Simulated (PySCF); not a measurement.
**A gas-phase reaction: GeH6O2Si + Br2 → BrGeH5O2Si + BrH**

Wanted: the reaction energy for `O[SiH](O)[GeH3]` + `BrBr` → `O[Si](O)([GeH3])Br` + `Br`.

Programs: PySCF 2.14.0. All values are calculated, for the isolated system unless a continuum is named. Atoms count from 0, parts from 1.

## 1. Starting point

Each species was relaxed by itself at GFN2-xTB.

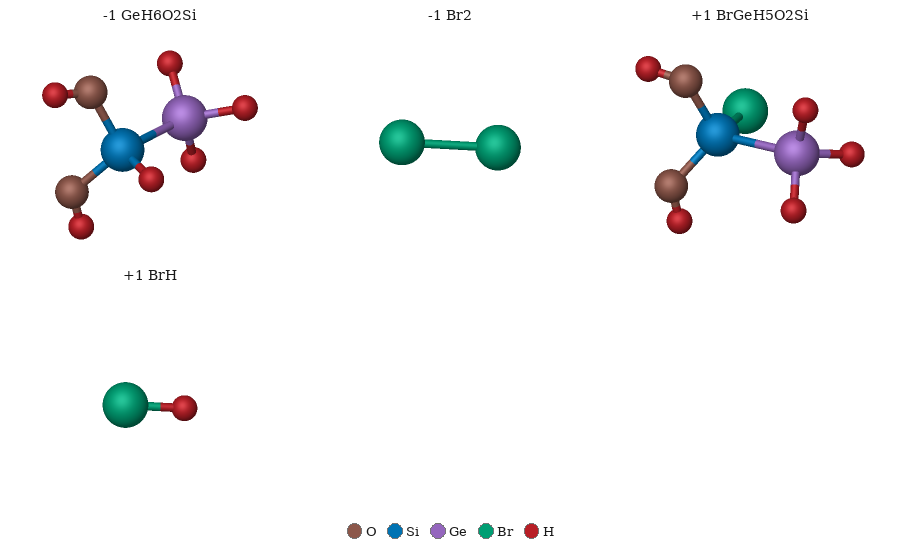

The species at one scale (oxygen brown, silicon blue, germanium purple, bromine teal, hydrogen red).

## 2. Reaction energy: PBE0-D3(BJ)/def2-SVPD

The job: settings as JSON, then the geometry in Å.

```
{"job": {"kind": "react", "xc": "PBE0", "basis": "def2-SVPD", "disp": "d3bj"}, "charge": 0, "multiplicity": 1}
-1 GeH6O2Si charge 0 multiplicity 1
O      0.164740     1.826860    -0.626880
Si    -0.246600     0.656750     0.408080
O     -1.866590     0.509570     0.301080
Ge     0.905630    -1.211130    -0.342420
H     -0.379800     2.605730    -0.706910
H      0.081320     1.039640     1.785030
H     -2.319550    -0.202400     0.740840
H      1.279820    -1.262080    -1.790330
H      0.177010    -2.512810    -0.133980
H      2.204020    -1.450120     0.365490

-1 Br2 charge 0 multiplicity 1
Br     1.140650     0.004120    -0.008290
Br    -1.140650    -0.004120     0.008290

+1 BrGeH5O2Si charge 0 multiplicity 1
O      0.481640     1.111000     1.497390
Si    -0.313080     0.600510     0.196970
O     -1.841540     0.302400     0.644040
Ge     0.901400    -1.177920    -0.628480
Br    -0.409330     2.248100    -1.307820
H      0.111870     1.741990     2.111250
H     -2.524530     0.064850     0.024100
H      1.251970    -1.017120    -2.073230
H      0.152560    -2.471850    -0.548580
H      2.189040    -1.401960     0.084370

+1 BrH charge 0 multiplicity 1
Br     0.700730     0.003960    -0.007970
H     -0.700730    -0.003960     0.007970
```

Level: PBE0-D3(BJ)/def2-SVPD reaction energy of separated species, gas phase.

Command:

```sh
> OMP_NUM_THREADS=1 python cluster_run.py task.json out
```

One launch serves the whole session: the jobs run in the order shown.

What it wrote:

```text
species 1 (GeH6O2Si)
coarse grid: 39024 points
cycle   1  E = -2519.4662878537  dE = -1.688e-01  |g| = 9.544e-01  |ddm| = 3.695e+00
cycle   2  E = -2519.2069184676  dE =  2.594e-01  |g| = 1.490e+00  |ddm| = 2.092e+00
cycle   3  E = -2519.6248439074  dE = -4.179e-01  |g| = 9.645e-02  |ddm| = 1.359e+00
cycle   4  E = -2519.6263563404  dE = -1.512e-03  |g| = 3.890e-02  |ddm| = 1.316e-01
cycle   5  E = -2519.6265091797  dE = -1.528e-04  |g| = 9.445e-03  |ddm| = 3.321e-02
cycle   6  E = -2519.6265242749  dE = -1.510e-05  |g| = 3.609e-03  |ddm| = 1.065e-02
cycle   7  E = -2519.6265265827  dE = -2.308e-06  |g| = 4.997e-04  |ddm| = 3.583e-03
final grid: 79616 points
cycle   8  E = -2519.6264875145  dE =  2.326e-09  |g| = 6.898e-04  |ddm| = 3.207e-03
cycle   9  E = -2519.6264874252  dE =  8.926e-08  |g| = 1.002e-03  |ddm| = 1.481e-03
cycle  10  E = -2519.6264875926  dE = -1.673e-07  |g| = 8.746e-05  |ddm| = 8.415e-04
cycle  11  E = -2519.6264875938  dE = -1.235e-09  |g| = 9.554e-06  |ddm| = 8.069e-05
cycle  12  E = -2519.6264875938  dE = -2.547e-11  |g| = 2.295e-06  |ddm| = 1.378e-05
converged SCF energy = -2519.6264875938

species 2 (Br2)
coarse grid: 14664 points
cycle   1  E = -5147.0781046015  dE = -2.007e+00  |g| = 1.958e-01  |ddm| = 1.807e+00
cycle   2  E = -5147.0801261105  dE = -2.022e-03  |g| = 1.524e-01  |ddm| = 2.582e-01
cycle   3  E = -5147.0830451155  dE = -2.919e-03  |g| = 1.222e-02  |ddm| = 1.421e-01
cycle   4  E = -5147.0830812393  dE = -3.612e-05  |g| = 4.490e-03  |ddm| = 1.727e-02
cycle   5  E = -5147.0830868729  dE = -5.634e-06  |g| = 1.562e-04  |ddm| = 4.544e-03
final grid: 26152 points
cycle   6  E = -5147.0830825463  dE = -7.485e-09  |g| = 1.114e-04  |ddm| = 3.869e-04
cycle   7  E = -5147.0830825471  dE = -7.667e-10  |g| = 8.858e-05  |ddm| = 1.910e-04
cycle   8  E = -5147.0830825482  dE = -1.102e-09  |g| = 4.429e-06  |ddm| = 7.379e-05
cycle   9  E = -5147.0830825482  dE =  2.728e-12  |g| = 1.836e-06  |ddm| = 8.309e-06
converged SCF energy = -5147.0830825482

species 3 (BrGeH5O2Si)
coarse grid: 43880 points
cycle   1  E = -5092.4820543047  dE = -1.023e+00  |g| = 9.581e-01  |ddm| = 4.289e+00
cycle   2  E = -5092.2365042254  dE =  2.456e-01  |g| = 1.473e+00  |ddm| = 2.574e+00
cycle   3  E = -5092.6404467635  dE = -4.039e-01  |g| = 1.122e-01  |ddm| = 1.652e+00
cycle   4  E = -5092.6428697608  dE = -2.423e-03  |g| = 4.562e-02  |ddm| = 1.980e-01
cycle   5  E = -5092.6431923556  dE = -3.226e-04  |g| = 9.025e-03  |ddm| = 5.704e-02
cycle   6  E = -5092.6432045687  dE = -1.221e-05  |g| = 3.742e-03  |ddm| = 1.449e-02
cycle   7  E = -5092.6432071861  dE = -2.617e-06  |g| = 6.544e-04  |ddm| = 4.093e-03
final grid: 87320 points
cycle   8  E = -5092.6431466311  dE =  4.339e-08  |g| = 9.771e-04  |ddm| = 3.953e-03
cycle   9  E = -5092.6431463600  dE =  2.711e-07  |g| = 1.546e-03  |ddm| = 2.455e-03
cycle  10  E = -5092.6431468169  dE = -4.569e-07  |g| = 7.088e-05  |ddm| = 1.443e-03
cycle  11  E = -5092.6431468180  dE = -1.084e-09  |g| = 8.005e-06  |ddm| = 9.964e-05
cycle  12  E = -5092.6431468180  dE =  2.001e-11  |g| = 4.698e-06  |ddm| = 1.916e-05
converged SCF energy = -5092.6431468180

species 4 (BrH)
coarse grid: 9808 points
cycle   1  E = -2574.1424203741  dE = -1.084e+00  |g| = 1.529e-01  |ddm| = 1.174e+00
cycle   2  E = -2574.1449366309  dE = -2.516e-03  |g| = 1.114e-01  |ddm| = 3.382e-01
cycle   3  E = -2574.1492714826  dE = -4.335e-03  |g| = 2.811e-02  |ddm| = 1.699e-01
cycle   4  E = -2574.1494125824  dE = -1.411e-04  |g| = 2.284e-03  |ddm| = 2.603e-02
cycle   5  E = -2574.1494131485  dE = -5.661e-07  |g| = 6.437e-04  |ddm| = 2.283e-03
final grid: 18448 points
cycle   6  E = -2574.1493957385  dE = -4.108e-08  |g| = 5.566e-04  |ddm| = 1.183e-03
cycle   7  E = -2574.1493957559  dE = -1.741e-08  |g| = 4.771e-04  |ddm| = 9.042e-04
cycle   8  E = -2574.1493957838  dE = -2.794e-08  |g| = 1.282e-05  |ddm| = 3.803e-04
cycle   9  E = -2574.1493957838  dE = -4.002e-11  |g| = 1.421e-06  |ddm| = 1.634e-05
converged SCF energy = -2574.1493957838

Reaction energy = -53.060 kcal/mol
```

It took 22 s on 1 thread of Arm Neoverse V2, shared host; peak memory 0.68 GiB.

Species by species (with the dispersion term, which the log's SCF energies lack):

| ν | species | energy (Eh) | HOMO (eV) |
| --- | --- | --- | --- |
| -1 | O[SiH](O)[GeH3] | -2519.63298 | -7.94 |
| -1 | BrBr | -5147.08431 | -8.20 |
| +1 | O[Si](O)([GeH3])Br | -5092.65213 | -8.23 |
| +1 | Br | -2574.14971 | -8.81 |

## 3. Reaction energy: r2SCAN-D4/def2-SVPD

The job, as its differences from that of step 2:

```diff
@@ -1,2 +1,2 @@
-{"job": {"kind": "react", "xc": "PBE0", "basis": "def2-SVPD", "disp": "d3bj"}, "charge": 0, "multiplicity": 1}
+{"job": {"kind": "react", "xc": "r2SCAN", "basis": "def2-SVPD", "disp": "d4"}, "charge": 0, "multiplicity": 1}
 -1 GeH6O2Si charge 0 multiplicity 1
```

Level: r2SCAN-D4/def2-SVPD reaction energy of separated species, gas phase.

What it wrote:

```text
species 1 (GeH6O2Si)
coarse grid: 39024 points
cycle   1  E = -2519.8739406040  dE = -1.519e-01  |g| = 1.056e+00  |ddm| = 3.804e+00
cycle   2  E = -2519.2926909816  dE =  5.812e-01  |g| = 1.988e+00  |ddm| = 2.470e+00
cycle   3  E = -2520.0621008055  dE = -7.694e-01  |g| = 1.628e-01  |ddm| = 1.836e+00
cycle   4  E = -2520.0670481440  dE = -4.947e-03  |g| = 6.808e-02  |ddm| = 2.460e-01
cycle   5  E = -2520.0675259281  dE = -4.778e-04  |g| = 2.374e-02  |ddm| = 6.927e-02
cycle   6  E = -2520.0676330945  dE = -1.072e-04  |g| = 7.571e-03  |ddm| = 2.468e-02
cycle   7  E = -2520.0676436474  dE = -1.055e-05  |g| = 1.298e-03  |ddm| = 8.475e-03
cycle   8  E = -2520.0676439818  dE = -3.344e-07  |g| = 2.279e-04  |ddm| = 2.085e-03
final grid: 79616 points
cycle   9  E = -2520.0664478505  dE =  2.654e-07  |g| = 3.211e-03  |ddm| = 7.838e-03
cycle  10  E = -2520.0664452399  dE =  2.611e-06  |g| = 5.062e-03  |ddm| = 6.848e-03
cycle  11  E = -2520.0664492423  dE = -4.002e-06  |g| = 5.161e-04  |ddm| = 4.526e-03
cycle  12  E = -2520.0664492859  dE = -4.355e-08  |g| = 3.862e-05  |ddm| = 4.427e-04
cycle  13  E = -2520.0664492861  dE = -1.987e-10  |g| = 1.751e-05  |ddm| = 6.631e-05
converged SCF energy = -2520.0664492861

species 2 (Br2)
coarse grid: 14664 points
cycle   1  E = -5147.6599621934  dE = -1.987e+00  |g| = 2.051e-01  |ddm| = 1.803e+00
cycle   2  E = -5147.6617547029  dE = -1.793e-03  |g| = 1.605e-01  |ddm| = 2.229e-01
cycle   3  E = -5147.6639809984  dE = -2.226e-03  |g| = 1.733e-02  |ddm| = 1.328e-01
cycle   4  E = -5147.6640498026  dE = -6.880e-05  |g| = 6.550e-03  |ddm| = 2.800e-02
cycle   5  E = -5147.6640628404  dE = -1.304e-05  |g| = 4.546e-04  |ddm| = 7.139e-03
cycle   6  E = -5147.6640628885  dE = -4.814e-08  |g| = 6.746e-05  |ddm| = 8.508e-04
final grid: 26152 points
cycle   7  E = -5147.6610533935  dE = -3.334e-08  |g| = 1.054e-04  |ddm| = 1.285e-03
cycle   8  E = -5147.6610533934  dE =  8.004e-11  |g| = 1.126e-04  |ddm| = 2.371e-04
cycle   9  E = -5147.6610533952  dE = -1.723e-09  |g| = 7.351e-06  |ddm| = 1.118e-04
cycle  10  E = -5147.6610533952  dE = -4.093e-11  |g| = 1.982e-06  |ddm| = 1.056e-05
converged SCF energy = -5147.6610533952

species 3 (BrGeH5O2Si)
coarse grid: 43880 points
cycle   1  E = -5093.1825747178  dE = -1.017e+00  |g| = 1.061e+00  |ddm| = 4.339e+00
cycle   2  E = -5092.6041394661  dE =  5.784e-01  |g| = 1.988e+00  |ddm| = 2.847e+00
cycle   3  E = -5093.3678501627  dE = -7.637e-01  |g| = 1.885e-01  |ddm| = 2.096e+00
cycle   4  E = -5093.3751913184  dE = -7.341e-03  |g| = 8.092e-02  |ddm| = 3.482e-01
cycle   5  E = -5093.3762442471  dE = -1.053e-03  |g| = 2.240e-02  |ddm| = 1.158e-01
cycle   6  E = -5093.3763353703  dE = -9.112e-05  |g| = 8.910e-03  |ddm| = 3.511e-02
cycle   7  E = -5093.3763511549  dE = -1.578e-05  |g| = 1.694e-03  |ddm| = 9.895e-03
cycle   8  E = -5093.3763516363  dE = -4.813e-07  |g| = 7.812e-04  |ddm| = 3.135e-03
final grid: 87320 points
cycle   9  E = -5093.3735493965  dE =  3.242e-07  |g| = 3.328e-03  |ddm| = 1.017e-02
cycle  10  E = -5093.3735461630  dE =  3.233e-06  |g| = 5.397e-03  |ddm| = 7.912e-03
cycle  11  E = -5093.3735510173  dE = -4.854e-06  |g| = 5.536e-04  |ddm| = 5.337e-03
cycle  12  E = -5093.3735510682  dE = -5.081e-08  |g| = 6.129e-05  |ddm| = 5.230e-04
cycle  13  E = -5093.3735510688  dE = -6.721e-10  |g| = 2.386e-05  |ddm| = 1.208e-04
converged SCF energy = -5093.3735510688

species 4 (BrH)
coarse grid: 9808 points
cycle   1  E = -2574.4355487768  dE = -1.070e+00  |g| = 1.474e-01  |ddm| = 1.198e+00
cycle   2  E = -2574.4361862001  dE = -6.374e-04  |g| = 1.098e-01  |ddm| = 3.014e-01
cycle   3  E = -2574.4400499788  dE = -3.864e-03  |g| = 4.161e-02  |ddm| = 1.913e-01
cycle   4  E = -2574.4404624693  dE = -4.125e-04  |g| = 1.102e-03  |ddm| = 4.233e-02
cycle   5  E = -2574.4404626288  dE = -1.595e-07  |g| = 4.799e-04  |ddm| = 1.601e-03
final grid: 18448 points
cycle   6  E = -2574.4389314263  dE = -2.707e-08  |g| = 5.278e-04  |ddm| = 1.632e-03
cycle   7  E = -2574.4389314323  dE = -5.948e-09  |g| = 5.170e-04  |ddm| = 9.491e-04
cycle   8  E = -2574.4389314723  dE = -4.005e-08  |g| = 1.712e-05  |ddm| = 4.311e-04
cycle   9  E = -2574.4389314724  dE = -7.913e-11  |g| = 6.445e-06  |ddm| = 3.243e-05
converged SCF energy = -2574.4389314724

Reaction energy = -53.618 kcal/mol
```

Wall time 46 s (1 thread of Arm Neoverse V2, shared host); peak memory 0.47 GiB.

Reaction energy at this level: -53.62 kcal/mol.

[end of part 1 of 2]
